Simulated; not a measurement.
# Electron–phonon scattering in Pt-Al-Pt stack of (100) layers

Aim: how strongly do electrons couple to phonons in Pt-Al-Pt stack of (100) layers, and what resistivity does that give?

Program: an electronic-structure code. Level of theory: DFT PBEsol, scalar-relativistic, plane waves, PAW; PAW set soft_1. Results are calculated unless marked as measured.

### 1. Starting point

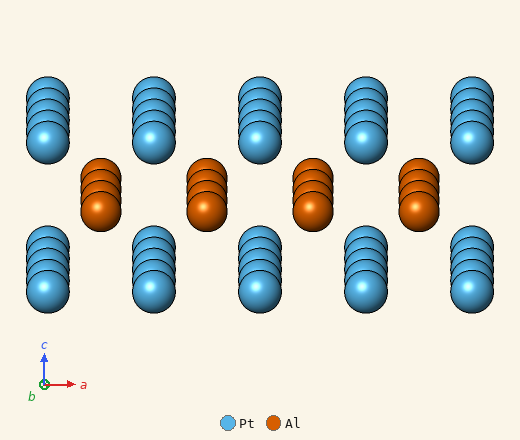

The cell as given, nearly edge on (platinum blue, aluminium orange). 4×4×1 cells are drawn. Some periodic images of atoms are drawn too.

The cell holds 3 atoms: 2 Pt and 1 Al. Cell: a = 2.864 Å, b = 2.864 Å, c = 15.050 Å, α = 90.0°, β = 90.0°, γ = 90.0°. Vacuum lies along c.

### 2. Rough relaxation

The start is far from rest, so a relaxation with loose thresholds does the first part.

Contents of input.yaml:

```yaml
crystal:
  lattice:
    - [2.86378, 0.0, 0.0]
    - [0.0, 2.86378, 0.0]
    - [0.0, 0.0, 15.05]
  atoms:
    - { symbol: Pt, position: [0.0, 0.0, 0.3654485] }
    - { symbol: Al, position: [0.5, 0.5, 0.5] }
    - { symbol: Pt, position: [0.0, 0.0, 0.6345515] }
  periodic: [true, true, false]
kpoints:
  mp_grid: { grid: [8, 8, 1] }
hamiltonian:
  xc: pbesol
  pseudopotentials: { kind: paw, paw: { folder: soft_1 }, xc_functional: pbe }
scf:
  occupations: { method: gaussian, width: 0.1 }
output:
  forces: true
  stress: true
  eigenvalues: true
relax:
  adjacent_minimum: "off"
  f_tol: 0.05
  max_steps: 80
  cell: { stress_2d_tol: 0.02 }
```

Launch:

```
> dft run input.yaml --threads 4 --pin off --max-ram 12288MiB --backend cpu --events-out ev --progress --plain --runs-dir out
```

Numbers of over 12 decimals in the logs are rounded to 6 here.

The program printed:

```text
Warning: crystal.periodic: the lattice vector that does not repeat stood 0.000° off the slab's normal, 15.050 Å along it as the deck builds it. The run solves the slab on a vector along the normal, 31.900 Å long, with every atom where it was (on the deck's vector they left 11.00 Å outside them, and the widest stretch free of ions among them is 2.03 Å). A fractional position that the run reports is one of the run's ce [...]
The last accepted step is kept in <dir> (removed where the run ends without a failure and the disk answers)
crystal.periodic: the lattice vector that does not repeat stood 0.000° off the slab's normal, 15.050 Å along it as the deck builds it. The run solves the slab on a vector along the normal, 31.900 Å long, with every atom where it was (on the deck's vector they left 11.00 Å outside them, and the widest stretch free of ions among them is 2.03 Å). A fractional position that the run reports is one of the run's cell, which [...]
Engine: dft, aarch64-unknown-linux-gnu
Pseudopotentials: kind: paw
Pseudopotential: Pt, paw, valence charge 18, recommended cutoff 420 eV (normal), soft_1/Pt.paw
Pseudopotential: Al, paw, valence charge 3, recommended cutoff 420 eV (normal), soft_1/Al.paw
Functional definition: PBEsol
  exchange = pbesol_x
  correlation = pbesol_c
Crystal: 3 atoms, lattice volume = 261.619 Å³
Basis set: ecut = 420 eV, 5135 PW (Γ), exchange–correlation on 40×40×432 points (8 copies of the dense FFT grid, shifted against one another)
Bands: 24, of which v1, the nominal top of the filled ones, is band 20 counted from 1 (19 counted from 0)
Symmetry: 16 space group operations
Space group: P4/mmm (ITA 123), of the structure as read, at distance tolerance 6.4e-5 Å
k-points: 15 of 64
Non-local potential: Pt, projectors of the file, l = 0: 3, l = 1: 2, l = 2: 2, l = 3: 1
Non-local potential: Al, projectors of the file, l = 0: 2, l = 1: 2, l = 2: 1
PAW form: soft (Blöchl's): semilocal exchange-correlation on the pseudo side does not see the compensation charge
PAW frozen core: Pt, regenerated for the run's functional, and the local potential with it (the file was generated under x = pbe(κ = 0.804, μ = 0.219515), c = pbe(β = 0.066725))
PAW frozen core: Al, regenerated for the run's functional, and the local potential with it (the file was generated under x = pbe(κ = 0.804, μ = 0.219515), c = pbe(β = 0.066725))
PAW one-centre angular grid: Pt, 590 points (default); XC on 64 Gauss nodes
PAW one-centre angular grid: Al, 110 points (default); XC on 64 Gauss nodes
Initial density: superposition of atomic densities (neutral atoms: chi_scale 0, normalization atom)
Initial wavefunctions: pseudopotential atomic-orbital guess
Functional: x = pbesol(κ = 0.804, μ = 0.123457), c = pbesol(β = 0.046)
SCF iter   1: F=—  HF=-25295.815195 eV  |F-HF|=—  |Δ(HF+E_count)|=         —  Δρ=3.35e-2  dr2=5.25e0  ethr=3.10e-3  ⟨swp⟩=14.3  Hψ=2884  notcnv=0
preconditioner: auto → LDOS  [insulator: Δε(μ)=0.111 eV  Ē_g=5.896 eV  σ=0.100 eV  W_gap=0.56  n_scr=20 (ndim 8)  ℏωp=11.0 eV  f_vac=0.742  D(μ)=2.90/eV (n_scr^D=14)  ε∞_Penn≈4.5  β→1.0]
SCF iter   2: F=—  HF=-25295.607980 eV  |F-HF|=—  |Δ(HF+E_count)|=   2.07e-1  Δρ=2.81e-2  dr2=4.96e0  ethr=3.10e-3  ⟨swp⟩=4.3  Hψ=1155  notcnv=0  defer=8
SCF iter   3: F=—  HF=-25294.803664 eV  |F-HF|=—  |Δ(HF+E_count)|=   8.04e-1  Δρ=3.23e-3  dr2=9.85e-2  ethr=3.10e-3  ⟨swp⟩=3.5  Hψ=986  notcnv=0  defer=8
SCF iter   4: F=—  HF=-25294.792285 eV  |F-HF|=—  |Δ(HF+E_count)|=   1.14e-2  Δρ=1.48e-3  dr2=6.81e-3  ethr=2.53e-4  ⟨swp⟩=2.9  Hψ=874  notcnv=0  defer=8
SCF iter   5: F=—  HF=-25294.790931 eV  |F-HF|=—  |Δ(HF+E_count)|=   1.35e-3  Δρ=3.19e-4  dr2=1.18e-4  ethr=1.75e-5  ⟨swp⟩=3.9  Hψ=850  notcnv=0  defer=8
SCF iter   6: F=—  HF=-25294.791054 eV  |F-HF|=—  |Δ(HF+E_count)|=   1.23e-4  Δρ=9.25e-5  dr2=2.60e-5  ethr=3.02e-7  ⟨swp⟩=3.5  Hψ=869  notcnv=0  defer=8
SCF iter   7: F=—  HF=-25294.791023 eV  |F-HF|=—  |Δ(HF+E_count)|=   3.17e-5  Δρ=3.15e-5  dr2=3.01e-6  ethr=6.68e-8  ⟨swp⟩=3.1  Hψ=646  notcnv=0  defer=8
iter 8 did not close the SCF: its close was put off until two iterations running show no level that it waits for move by more than its bar (scf_convergence_deferred on its scf_iter line)
SCF iter   8: F=-25294.791022 eV  HF=-25294.791022 eV  |F-HF|=2.41e-8  |Δ(HF+E_count)|=   1.83e-7  Δρ=6.93e-6  dr2=6.19e-8  ethr=2.56e-10  ⟨swp⟩=13.8  Hψ=2900  notcnv=0
iter 9 did not close the SCF: its close was put off until two iterations running show no level that it waits for move by more than its bar (scf_convergence_deferred on its scf_iter line)
SCF iter   9: F=-25294.791022 eV  HF=-25294.791022 eV  |F-HF|=1.12e-8  |Δ(HF+E_count)|=   3.76e-8  Δρ=1.18e-6  dr2=1.41e-9  ethr=1.59e-10  ⟨swp⟩=4.5  Hψ=1580  notcnv=0
SCF iter  10: F=-25294.791022 eV  HF=-25294.791022 eV  |F-HF|=7.82e-10  |Δ(HF+E_count)|=   1.08e-8  Δρ=5.92e-8  dr2=5.42e-12  ethr=3.61e-12  ⟨swp⟩=4.0  Hψ=1457  notcnv=0
SCF 1 converged in 10 iterations: F = -25294.791022 eV  dr2 = 5.42e-12
  greatest PAW one-centre occupation: 1.000 electrons in one spin orbital (limit 2), on the Pt atom at site 2 (counted from 0), in its partial waves of l = 0
relax step   1: F+E_penalty+E_count = -25294.79102241 eV  Δ(F+E_penalty+E_count) = +0.000e0 eV  max|allowed force component| = 2.599e0 eV/Å  Δτ_max = 0.0000 Å  P = -15.119 N/m  Ω = 261.619 Å³  fix = [c, alpha, beta]  reactions: c +0.000 N/m  (10 SCF iters, dr2 threshold 1.00e-7 eV, accepted)
Crystal: 3 atoms, lattice volume = 254.508 Å³
Basis set: ecut = 420 eV, 5023 PW (Γ), exchange–correlation on 40×40×432 points (8 copies of the dense FFT grid, shifted against one another)
Initial density: handed on by an earlier stage of this run
Initial wavefunctions: those handed on with the density
iter 1 solved again at ethr=1.78e-3 eV; its pass at ethr=3.10e-3 eV (dr2=6.93e-1 eV) is discarded
SCF iter   1: F=—  HF=-25295.982916 eV  |F-HF|=—  |Δ(HF+E_count)|=         —  Δρ=1.19e-2  dr2=7.09e-1  ethr=1.78e-3  ⟨swp⟩=1.7  Hψ=2968  notcnv=0
preconditioner: auto → LDOS  [metal: Δε(μ)=0.011 eV  Ē_g=6.504 eV  σ=0.100 eV  W_gap=0.06  n_scr=20 (ndim 8)  ℏωp=11.2 eV  f_vac=0.757  D(μ)=3.33/eV (n_scr^D=14)  β→1.0]
SCF iter   2: F=—  HF=-25295.886789 eV  |F-HF|=—  |Δ(HF+E_count)|=   9.61e-2  Δρ=7.11e-3  dr2=2.11e-1  ethr=1.78e-3  ⟨swp⟩=3.3  Hψ=798  notcnv=0
SCF iter   3: F=—  HF=-25295.850017 eV  |F-HF|=—  |Δ(HF+E_count)|=   3.68e-2  Δρ=1.19e-3  dr2=1.40e-2  ethr=5.41e-4  ⟨swp⟩=2.6  Hψ=741  notcnv=0  defer=9
[...]
iter 1 solved again at ethr=1.60e-3 eV; its pass at ethr=3.10e-3 eV (dr2=6.23e-1 eV) is discarded
SCF iter   1: F=—  HF=-25296.464835 eV  |F-HF|=—  |Δ(HF+E_count)|=         —  Δρ=1.21e-2  dr2=6.38e-1  ethr=1.60e-3  ⟨swp⟩=1.6  Hψ=2986  notcnv=0
preconditioner: auto → LDOS  [insulator: Δε(μ)=0.148 eV  Ē_g=7.368 eV  σ=0.100 eV  W_gap=0.55  n_scr=20 (ndim 8)  ℏωp=11.3 eV  f_vac=0.768  D(μ)=2.34/eV (n_scr^D=12)  ε∞_Penn≈3.4  β→1.0]
SCF iter   2: F=—  HF=-25296.403204 eV  |F-HF|=—  |Δ(HF+E_count)|=   6.16e-2  Δρ=8.84e-3  dr2=4.40e-1  ethr=1.60e-3  ⟨swp⟩=3.9  Hψ=792  notcnv=0
SCF iter   3: F=—  HF=-25296.325634 eV  |F-HF|=—  |Δ(HF+E_count)|=   7.76e-2  Δρ=1.68e-3  dr2=3.17e-2  ethr=1.13e-3  ⟨swp⟩=2.9  Hψ=794  notcnv=0  defer=10
SCF iter   4: F=—  HF=-25296.321813 eV  |F-HF|=—  |Δ(HF+E_count)|=   3.82e-3  Δρ=7.45e-4  dr2=1.52e-3  ethr=8.13e-5  ⟨swp⟩=3.3  Hψ=722  notcnv=0  defer=10
SCF iter   5: F=—  HF=-25296.321910 eV  |F-HF|=—  |Δ(HF+E_count)|=   9.75e-5  Δρ=1.74e-4  dr2=8.76e-5  ethr=3.90e-6  ⟨swp⟩=3.5  Hψ=807  notcnv=0  defer=10
SCF iter   6: F=—  HF=-25296.321969 eV  |F-HF|=—  |Δ(HF+E_count)|=   5.82e-5  Δρ=3.97e-5  dr2=2.38e-6  ethr=2.25e-7  ⟨swp⟩=3.3  Hψ=742  notcnv=0  defer=10
iter 7 did not close the SCF: its close was put off until two iterations running show no level that it waits for move by more than its bar (scf_convergence_deferred on its scf_iter line)
SCF iter   7: F=-25296.321975 eV  HF=-25296.321975 eV  |F-HF|=2.16e-7  |Δ(HF+E_count)|=   6.27e-6  Δρ=8.19e-6  dr2=2.13e-7  ethr=7.69e-10  ⟨swp⟩=17.0  Hψ=2800  notcnv=0
iter 8 did not close the SCF: its close was put off until two iterations running show no level that it waits for move by more than its bar (scf_convergence_deferred on its scf_iter line)
SCF iter   8: F=-25296.321975 eV  HF=-25296.321975 eV  |F-HF|=3.38e-8  |Δ(HF+E_count)|=   2.91e-7  Δρ=1.82e-6  dr2=8.23e-9  ethr=5.47e-10  ⟨swp⟩=5.9  Hψ=1761  notcnv=0
SCF iter   9: F=-25296.321975 eV  HF=-25296.321975 eV  |F-HF|=5.10e-9  |Δ(HF+E_count)|=   3.24e-8  Δρ=3.43e-7  dr2=2.21e-10  ethr=2.11e-11  ⟨swp⟩=4.4  Hψ=1470  notcnv=0
SCF 3 converged in 9 iterations: F = -25296.321975 eV  dr2 = 2.21e-10
relax step   3: F+E_penalty+E_count = -25296.32197511 eV  Δ(F+E_penalty+E_count) = -4.731e-1 eV  max|allowed force component| = 1.932e-2 eV/Å  Δτ_max = 0.1950 Å  P = -1.354 N/m  Ω = 247.265 Å³  energy of the carried Pulay correction = +7.230e-4 eV  fix = [c, alpha, beta]  reactions: c +0.000 N/m  (9 SCF iters, dr2 threshold 3.00e-7 eV, accepted)
[...]
relax step   4: F+E_penalty+E_count = -25296.32542540 eV  Δ(F+E_penalty+E_count) = -3.450e-3 eV  max|allowed force component| = 1.889e-3 eV/Å  Δτ_max = 0.0122 Å  P = +0.452 N/m  Ω = 243.438 Å³  energy of the carried Pulay correction = +9.227e-4 eV  fix = [c, alpha, beta]  reactions: c +0.000 N/m  (6 SCF iters, dr2 threshold 3.00e-7 eV, accepted)
[...]
relax step   5: F+E_penalty+E_count = -25296.32579033 eV  Δ(F+E_penalty+E_count) = -3.649e-4 eV  max|allowed force component| = 7.464e-4 eV/Å  Δτ_max = 0.0036 Å  P = -0.006 N/m  Ω = 244.417 Å³  energy of the carried Pulay correction = +8.714e-4 eV  fix = [c, alpha, beta]  reactions: c +0.000 N/m  (7 SCF iters, dr2 threshold 2.58e-7 eV, accepted)
Initial wavefunctions: pseudopotential atomic-orbital guess (no wavefunctions were taken with the density)
iter 1 solved again at ethr=3.86e-7 eV; its pass at ethr=3.10e-3 eV (dr2=1.51e-4 eV) is discarded
SCF iter   1: F=—  HF=-25296.324748 eV  |F-HF|=—  |Δ(HF+E_count)|=         —  Δρ=7.02e-5  dr2=2.01e-6  ethr=3.86e-7  ⟨swp⟩=5.7  Hψ=4498  notcnv=0
preconditioner: auto → LDOS  [metal: Δε(μ)=0.086 eV  Ē_g=7.406 eV  σ=0.100 eV  W_gap=0.41  n_scr=20 (ndim 8)  ℏωp=11.4 eV  f_vac=0.768  D(μ)=2.08/eV (n_scr^D=12)  β→1.0]
SCF iter   2: F=—  HF=-25296.324737 eV  |F-HF|=—  |Δ(HF+E_count)|=   1.16e-5  Δρ=1.52e-5  dr2=5.19e-7  ethr=5.16e-9  ⟨swp⟩=3.7  Hψ=947  notcnv=0
SCF iter   3: F=—  HF=-25296.324737 eV  |F-HF|=—  |Δ(HF+E_count)|=   1.10e-7  Δρ=7.02e-6  dr2=2.11e-7  ethr=1.33e-9  ⟨swp⟩=3.1  Hψ=827  notcnv=0
SCF iter   4: F=—  HF=-25296.324737 eV  |F-HF|=—  |Δ(HF+E_count)|=   4.63e-8  Δρ=2.52e-6  dr2=1.67e-8  ethr=5.41e-10  ⟨swp⟩=3.2  Hψ=686  notcnv=0
SCF iter   5: F=—  HF=-25296.324737 eV  |F-HF|=—  |Δ(HF+E_count)|=  5.86e-10  Δρ=4.72e-7  dr2=8.50e-10  ethr=4.29e-11  ⟨swp⟩=3.3  Hψ=784  notcnv=0
SCF iter   6: F=—  HF=-25296.324737 eV  |F-HF|=—  |Δ(HF+E_count)|=   2.18e-9  Δρ=1.18e-7  dr2=1.84e-11  ethr=2.18e-12  ⟨swp⟩=3.4  Hψ=808  notcnv=0
SCF iter   7: F=-25296.324737 eV  HF=-25296.324737 eV  |F-HF|=8.37e-11  |Δ(HF+E_count)|=  7.13e-10  Δρ=2.61e-8  dr2=7.54e-13  ethr=1.00e-12  ⟨swp⟩=15.7  Hψ=2851  notcnv=0
SCF 6 converged in 7 iterations: F = -25296.324737 eV  dr2 = 7.54e-13
relax step   6: F+E_penalty+E_count = -25296.32473670 eV  Δ(F+E_penalty+E_count) = +1.054e-3 eV  max|allowed force component| = 9.123e-4 eV/Å  Δτ_max = 0.0000 Å  P = +0.002 N/m  Ω = 244.417 Å³  fix = [c, alpha, beta]  reactions: c +0.000 N/m  stress off target by 2.42e-3 N/m on what of the cell is left free  SCF on the basis re-selected at this cell (its energy is not comparable with the rows above)  (7 SCF iters)
basis re-selected at this cell: Δ(F+E_penalty+E_count) = +1.054e-3 eV, ΔP = +0.008 N/m vs the last step (what re-selecting the basis moved, of the pressure what is left beyond the Pulay correction that the steps carried, after the strain that the cell walked since its last selection, with what the two solves' SCF thresholds leave and, on support functions, any second-order correction that the steps lacked; it is no m [...]
SCF converged after 7 iterations
Free energy (F): -25296.324737 eV
Harris-Foulkes:  -25296.324737 eV  (|F-HF|=8.37e-11)
Internal energy: -25296.314319 eV  (E = F + TS)
E sigma→0 (E₀):  -25296.319528 eV
Entropy (-TS):   -0.010418 eV (-3.473 meV/atom)
Fermi energy:    -5.337395 eV
--- Per-component energies (eV) ---
  E_band       = -1296.635722
  E_kinetic    = 1224.178600
  E_local      = -113357.158805  (includes V_loc(G=0)·N_el)
  E_nonlocal   = 424.978631
  E_hartree    = 55815.588334
  E_xc         = -500.857443
  E_vxc        = -572.857972  (∫ρ·V_xc dr)
  E_paw        = -19150.219623  (= ΣΔE_a)
  E_vpaw       = -646.955045  (= ΣTr[D̂ρ^β])
  E_aug_tail   = 0.002269  (compensation charges beyond the density's cutoff)
  E_ewald      = 50246.580516
  E_core_change = 0.593202  (= ΣΔE_core)
  E_smearing   = -0.010418  (= −TS)
  E_closure    = -0.000000  (closes the sum)
  Σ components = -25296.324737   (vs F -25296.324737, Δ=0.00e0)
--- Forces (eV/Å), atoms counted from 1 ---
  atom   1  Pt    -0.00000000     0.00000000    -0.00091234
  atom   2  Al     0.00000000     0.00000000     0.00000000
  atom   3  Pt    -0.00000000     0.00000000     0.00091234
  max |Σ_I F_I| component: 1.08e-19 eV/Å
--- 2D stress c σ (N/m, compression-positive) ---
        0.002417      -0.000000       0.000000
       -0.000000       0.002417       0.000000
        0.000000       0.000000       0.000000
  P = ½ c Tr σ = 0.0024 N/m
--- Band table (eV; the first three rows and the last of 15) ---
  k-point 0: bands = [... 16 lower, -6.4962, -6.4962, -5.8922, -5.5691, -5.5195, -3.2239, -0.0867, 0.0569]
  k-point 1: bands = [... 16 lower, -6.9852, -6.4579, -5.8781, -5.8240, -5.2020, -2.5375, 0.2131, 0.3846]
  k-point 2: bands = [... 16 lower, -6.8820, -6.5484, -6.5090, -6.2942, -4.2295, -1.1840, -0.5297, 1.0974]
  k-point 14: bands = [... 16 lower, -4.1758, -4.1618, -3.3351, -3.3351, -0.8939, -0.5846, -0.5846, -0.4659]
--- Relaxed structure (5 steps of the walk, 5 accepted, 1 SCFs on fresh bases) ---
  F+E_penalty+E_count = -25296.32473670 eV   max|allowed force component| = 9.123e-4 eV/Å   (the final SCF, on the basis selected at the relaxed cell)
  cell:  # Å, volume = 244.4170 Å³
    - [2.768027, 0, 0.0]
    - [0, 2.768027, 0.0]
    - [0.0, 0.0, 31.900000]
  atoms:
    - { symbol: Pt, position: [0, 0, 0.184399] }
    - { symbol: Al, position: [0.500000, 0.500000, 0.235893] }
    - { symbol: Pt, position: [0, 0, 0.287388] }
```

The job ended after 14 s (4 threads of Arm Neoverse V1, shared host; peak memory 0.56 GiB; 50 s of CPU time).

Step by step:

| step | energy less that of the first step (eV) | largest force component (eV/Å) | volume (Å³) |
| --- | --- | --- | --- |
| 1 | 0.0000 | 2.5990 | 261.62 |
| 2 | -1.0578 | 1.7564 | 254.51 |
| 3 | -1.5310 | 0.0193 | 247.26 |
| 4 | -1.5344 | 0.0019 | 243.44 |
| 5 | -1.5348 | 0.0007 | 244.42 |
| 6* | -1.5337 | 0.0009 | 244.42 |

Relaxation steps marked * repeat the geometry before them on a plane-wave basis chosen anew for their cell, so energy and pressure can jump there.

The run keeps the 16 symmetry operations that it works with, so distortions that break them were not tested.

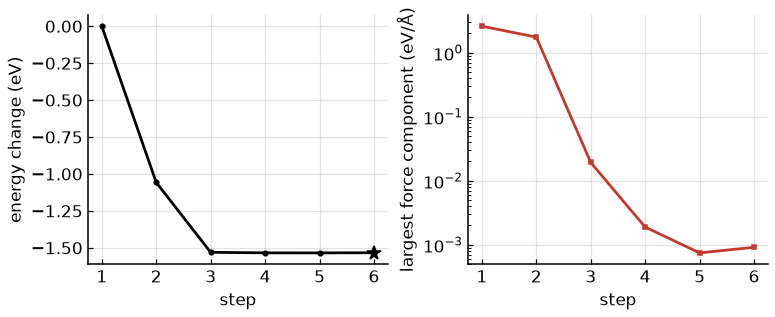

Energy and largest force along the relaxation. Stars mark steps on a basis chosen anew.

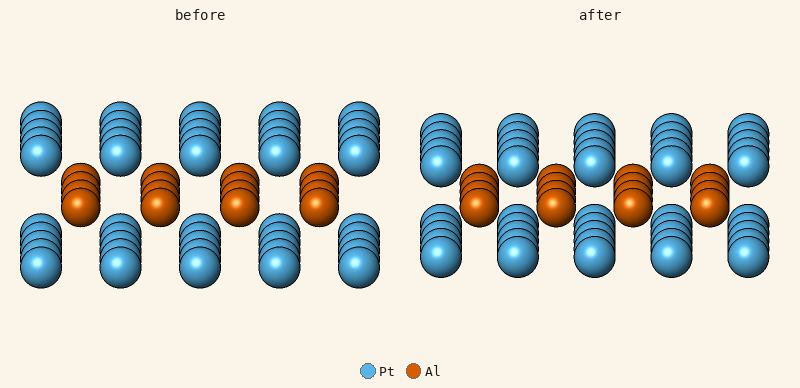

Before and after, at one scale.

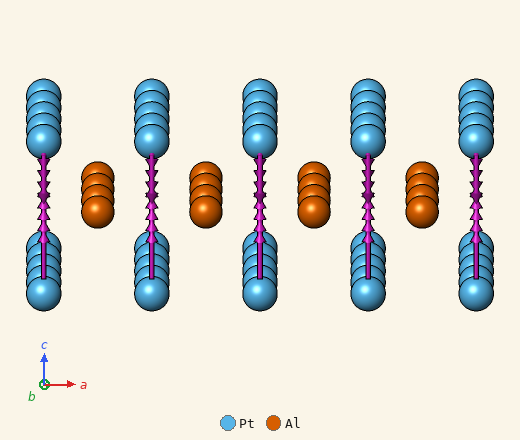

Displacements in the relaxation, exaggerated, measured against the changing cell; the longest in the cell stands for 0.38 Å. 4×4×1 cells are drawn. Some periodic images of atoms are drawn too.

```
cell as run  before  after  change
      a (Å)   2.864  2.768  -3.3 %
      b (Å)   2.864  2.768  -3.3 %
```

The atoms that moved most (Å, along periodic axes as changes of fractional coordinates times the final cell, across vacuum about the mean position):

```csv
atom,dx,dy,dz,length
Pt3,0.000,0.000,-0.382,0.382
Pt1,0.000,0.000,0.382,0.382
```

The relaxed structure:

```xyz
3
Lattice="2.7680 0.0000 0.0000 0.0000 2.7680 0.0000 0.0000 0.0000 31.9000" Properties=species:S:1:pos:R:3
Pt    0.0000    0.0000    5.8823
Al    1.3840    1.3840    7.5250
Pt    0.0000    0.0000    9.1677
```

This step gave:

| Item | Value |
| --- | --- |
| metallic on mesh | yes |
| gap on the k-mesh | 0 eV |

The relaxation ends with a largest force component of 9.1e-4 eV/Å.

### 3. Relaxation

The structure is brought to rest under this functional.

input.yaml, the sections that differ from step 2:

```yaml
crystal:
  lattice:
    - [2.7680269972, 0.0, 0.0]
    - [0.0, 2.7680269972, 0.0]
    - [0.0, 0.0, 31.9000003]
  atoms:
    - { symbol: Pt, position: [0.0, 0.0, 0.1843988802] }
    - { symbol: Al, position: [0.5, 0.5, 0.2358934147] }
    - { symbol: Pt, position: [0.0, 0.0, 0.2873879492] }
  periodic: [true, true, false]
kpoints:
  mp_grid: { grid: [10, 10, 1] }
relax:
  adjacent_minimum: "off"
  f_tol: 0.005
  max_steps: 80
  cell: { stress_2d_tol: 0.02 }
# hamiltonian, scf, output: as in step 2
```

The program printed:

```text
[the first part of the log is left out]
  E_paw        = -19150.212472  (= ΣΔE_a)
  E_vpaw       = -646.994077  (= ΣTr[D̂ρ^β])
  E_aug_tail   = 0.002276  (compensation charges beyond the density's cutoff)
  E_ewald      = 50553.069233
  E_core_change = 0.593202  (= ΣΔE_core)
  E_smearing   = -0.005626  (= −TS)
  E_closure    = -0.000000  (closes the sum)
  Σ components = -25296.326210   (vs F -25296.326210, Δ=0.00e0)
--- Forces (eV/Å), atoms counted from 1 ---
  atom   1  Pt     0.00000000     0.00000000     0.00020615
[...]
-0.008190       0.000000       0.000000
        0.000000      -0.008190       0.000000
        0.000000       0.000000       0.000000
  P = ½ c Tr σ = -0.0082 N/m
--- Band table (eV; the first three rows and the last of 21) ---
[...]
--- Relaxed structure (3 steps of the walk, 3 accepted, 1 SCFs on fresh bases) ---
[...]
cell:  # Å, volume = 242.4262 Å³
    - [2.756731, 0.0, 0.0]
    - [0.0, 2.756731, 0.0]
    - [0.0, 0.0, 31.9000003]
  atoms:
    - { symbol: Pt, position: [0, 0, 0.183927] }
    - { symbol: Al, position: [0.5, 0.5, 0.235893] }
    - { symbol: Pt, position: [0, 0, 0.287860] }
```

Wall time 12 s (4 threads); peak memory 0.57 GiB.

The steps of the relaxation:

```csv
step,energy less that of the first step (eV),largest force component (eV/Å),volume (Å³)
1,0.0000,0.0909,244.42
2,-0.0026,0.0324,241.74
3,-0.0028,0.0002,242.43
4,-0.0027,0.0002,242.43
```

The log counts 1 steps on a newly chosen plane-wave basis, not all of them marked here; energy and pressure can jump at such steps.

```csv
cell as run,before,after,change
a (Å),2.768,2.757,-0.4 %
b (Å),2.768,2.757,-0.4 %
```

The atoms that moved most (Å, along periodic axes as changes of fractional coordinates times the final cell, across vacuum about the mean position):

| atom | dx | dy | dz | length |
| --- | --- | --- | --- | --- |
| Pt1 | 0.000 | 0.000 | -0.015 | 0.015 |
| Pt3 | 0.000 | 0.000 | 0.015 | 0.015 |

Final coordinates:

```xyz
3
Lattice="2.7567 0.0000 0.0000 0.0000 2.7567 0.0000 0.0000 0.0000 31.9000" Properties=species:S:1:pos:R:3
Pt    0.0000    0.0000    5.8673
Al    1.3784    1.3784    7.5250
Pt    0.0000    0.0000    9.1827
```

The relaxation ends with a largest force component of 2.1e-4 eV/Å.

(Continued in part 2 of 4.)

[Logs are printed without paths, hosts, clocks, repeated set-up lines and the standing remarks that a program may print on its own settings, such as how far it seeks lower states.]

[Hosts, paths, dates, database ids (printed as entryN), source tags and the programs' standing remarks are cut or masked in the printed files.]
